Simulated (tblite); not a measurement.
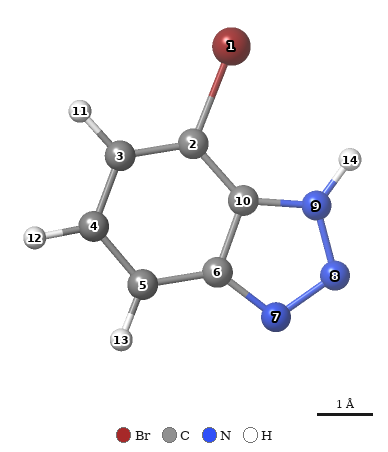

This is the input geometry for a relaxation of C6H4BrN3. A ball-and-stick model, seen face on.

Level of theory: tblite, GFN2-xTB geometry optimisation, gas phase.

```xyz
14

Br   -0.0521    3.1003   -0.2127
C    -0.3423    1.2102   -0.0937
C    -1.6067    0.6961   -0.0488
C    -1.7935   -0.6708    0.0322
C    -0.6797   -1.5030    0.1059
C     0.6128   -0.9782    0.0629
N     1.8443   -1.5356    0.1021
N     2.7336   -0.5531    0.0454
N     2.1176    0.6178   -0.0386
C     0.7849    0.4071   -0.0235
H    -2.5062    1.3249   -0.0979
H    -2.8056   -1.1163    0.0699
H    -0.8410   -2.5751    0.1810
H     2.5332    1.5752   -0.1063
```

> What does the optimiser find from here?

The atom that moves furthest after the best rigid fit is H14 (0.14 Å). Largest moves by element: H 0.14 Å, Br 0.10 Å, C 0.07 Å, N 0.05 Å. Some distances before and after: N7–N8 1.326 → 1.262 Å, N9–H14 1.046 → 1.008 Å, C4–H12 1.106 → 1.079 Å, C6–C10 1.399 → 1.420 Å. Bond angles that change, for instance: N8–N9–H14 128.9° → 121.6°, C10–N9–H14 122.4° → 128.9°, C3–C2–C10 122.2° → 118.0°. The energy falls by 0.289 eV in 21 geometry steps.

The structure at the end:

```xyz
14

Br   -0.1273    3.1675   -0.2194
C    -0.3610    1.2761   -0.0907
C    -1.6098    0.6993   -0.0536
C    -1.7594   -0.6914    0.0424
C    -0.6812   -1.5427    0.1042
C     0.5893   -0.9683    0.0667
N     1.8417   -1.5057    0.1062
N     2.6960   -0.5789    0.0436
N     2.0908    0.6122   -0.0400
C     0.7448    0.4398   -0.0305
H    -2.4872    1.3260   -0.0993
H    -2.7610   -1.0920    0.0682
H    -0.7949   -2.6113    0.1782
H     2.6185    1.4689   -0.0981
```

After the run, drawn alike:

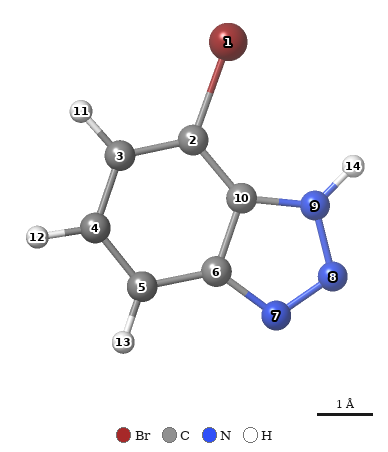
